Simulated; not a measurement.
**What a change does: single-point calculation on CH7ClOSi**

System: CH7ClOSi.
Method of run 1: RKS r2SCAN-D4/def2-TZVPP.

The geometry comes from this level: PBE0-D4/def2-TZVP. Text and figures count atoms from 1; the logs count them from 0 in places.

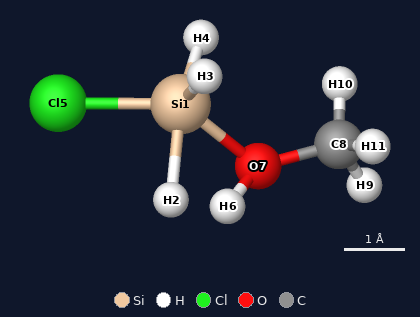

The structure as given in the input (ball-and-stick view, seen at a tilt; atoms are numbered from 1 in the order of the input).

Input file, run 1:
```yaml
crystal:
  periodic: [false, false, false]
  atoms:
    - {symbol: Si, position_ang: [-0.515332, -0.483507, -1.050897]}
    - {symbol: H, position_ang: [1.107921, -0.303760, -1.581624]}
    - {symbol: H, position_ang: [-0.284719, -1.919150, -0.759402]}
    - {symbol: H, position_ang: [-1.808860, -0.144161, -0.386732]}
    - {symbol: Cl, position_ang: [-1.108354, -0.128285, -3.013885]}
    - {symbol: H, position_ang: [1.196549, 0.189315, -0.601596]}
    - {symbol: O, position_ang: [0.397052, 0.566424, 0.129155]}
    - {symbol: C, position_ang: [0.283002, 0.554786, 1.549405]}
    - {symbol: H, position_ang: [0.686514, 1.486928, 1.942970]}
    - {symbol: H, position_ang: [-0.775914, 0.477028, 1.802043]}
    - {symbol: H, position_ang: [0.822143, -0.295618, 1.970463]}
basis:
  gaussian: {orbitals: def2-TZVPP}
hamiltonian: {xc: r2scan, dispersion: d4}
```

Command:
```bash
dft run in.yaml --threads 4 --pin off --events-out ev --progress --plain --max-ram 9574MiB
```

Hardware: 4 threads of Arm Neoverse V1, 23 GiB of memory available, shared host.

Output (run 1):
```
Functional definition: r2SCAN
  parameter k0 = 0.174
  parameter k1 = 0.065
  parameter a1 = 4.9479
  exchange = r2scan_x(k0 = k0, k1 = k1, a1 = a1)
  correlation = r2scan_c
1326 factors; their error is unknown
mean field evaluation 1: about -23591.4381 eV, gradient 5.1e1 eV
mean field evaluation 2: about -23581.1298 eV, gradient 8.9e1 eV
mean field evaluation 4: about -23596.5778 eV, gradient 4.7e0 eV
mean field evaluation 8: about -23596.5856 eV, gradient 4.6e-1 eV
mean field evaluation 16: about -23596.5858 eV, gradient 2.4e-5 eV
mean field -23596.58582596 eV, -867.1585347639 hartree, gradient 2.5e-5 eV, S^2 0.000000; 0 other end points of the search recorded, 0 dependent functions left out
reference -23596.58583821 eV, -867.1585352139 hartree; 26, 26 occupied and 218, 218 virtual orbitals, 1326 factors
Total energy: -23596.63871637 eV, -867.1604784503 hartree
```

The input of run 2 differs as follows (lines with − go, lines with + come):
```diff
-    - {symbol: Si, position_ang: [-0.515332, -0.483507, -1.050897]}
-    - {symbol: H, position_ang: [1.107921, -0.303760, -1.581624]}
-    - {symbol: H, position_ang: [-0.284719, -1.919150, -0.759402]}
-    - {symbol: H, position_ang: [-1.808860, -0.144161, -0.386732]}
-    - {symbol: Cl, position_ang: [-1.108354, -0.128285, -3.013885]}
-    - {symbol: H, position_ang: [1.196549, 0.189315, -0.601596]}
-    - {symbol: O, position_ang: [0.397052, 0.566424, 0.129155]}
-    - {symbol: C, position_ang: [0.283002, 0.554786, 1.549405]}
-    - {symbol: H, position_ang: [0.686514, 1.486928, 1.942970]}
-    - {symbol: H, position_ang: [-0.775914, 0.477028, 1.802043]}
-    - {symbol: H, position_ang: [0.822143, -0.295618, 1.970463]}
+    - {symbol: Si, position_ang: [-1.399279, -0.532854, -0.618885]}
+    - {symbol: H, position_ang: [2.917343, 1.006188, -1.315916]}
+    - {symbol: H, position_ang: [-1.650327, -1.905480, -0.116232]}
+    - {symbol: H, position_ang: [-2.511609, 0.372009, -0.240834]}
+    - {symbol: Cl, position_ang: [-1.278892, -0.596521, -2.652860]}
+    - {symbol: H, position_ang: [2.216642, 0.764937, -1.217686]}
+    - {symbol: O, position_ang: [0.032545, 0.034153, -0.080718]}
+    - {symbol: C, position_ang: [0.345030, 0.181085, 1.288239]}
+    - {symbol: H, position_ang: [1.371464, 0.542082, 1.360989]}
+    - {symbol: H, position_ang: [-0.315561, 0.907848, 1.773040]}
+    - {symbol: H, position_ang: [0.272644, -0.773447, 1.820763]}
```

Predict how the results change.

With the same method and basis, run 2 lies 47.6 kcal/mol lower.

Output (run 2):
```
Functional definition: r2SCAN
  parameter k0 = 0.174
  parameter k1 = 0.065
  parameter a1 = 4.9479
  exchange = r2scan_x(k0 = k0, k1 = k1, a1 = a1)
  correlation = r2scan_c
1326 factors; their error is unknown
mean field evaluation 1: about -23592.4575 eV, gradient 5.6e1 eV
mean field evaluation 2: about -23577.5114 eV, gradient 1.0e2 eV
mean field evaluation 4: about -23598.6134 eV, gradient 6.1e0 eV
mean field evaluation 8: about -23598.6499 eV, gradient 4.5e-1 eV
mean field evaluation 16: about -23598.6501 eV, gradient 2.8e-5 eV
mean field -23598.65013869 eV, -867.2343968572 hartree, gradient 2.9e-5 eV, S^2 0.000000; 0 other end points of the search recorded, 0 dependent functions left out
reference -23598.65015229 eV, -867.2343973571 hartree; 26, 26 occupied and 218, 218 virtual orbitals, 1326 factors
Total energy: -23598.70172442 eV, -867.2362925979 hartree
```

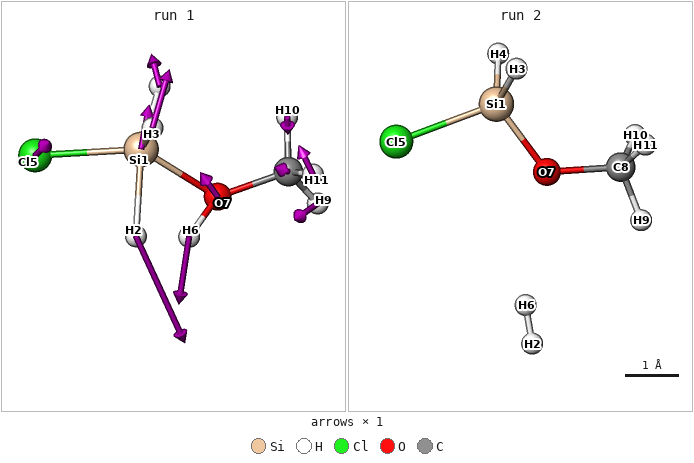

The two input geometries at one scale (ball-and-stick view, seen at a tilt). The pink arrows on the first give the shifts of the atoms after the best rigid fit, at true length. H2 moves most after the best rigid fit: 2.48 Å. Largest moves by element: H 2.48 Å, Si 0.87 Å, Cl 0.80 Å, O 0.68 Å, C 0.39 Å. Among the contacts that change: Si1–H2 1.717 → 4.635 Å, H6–O7 1.147 → 2.568 Å, H2–H6 1.101 → 0.748 Å, Si1–O7 1.824 → 1.631 Å.

The two runs side by side:

| quantity | run 1 | run 2 |
| --- | --- | --- |
| outcome | converged | converged |
| total energy (hartree) | −867.160478 | −867.236293 |
| basis functions | 244 | 244 |
| wall time (shared host) | 3.7 s | 3.3 s |
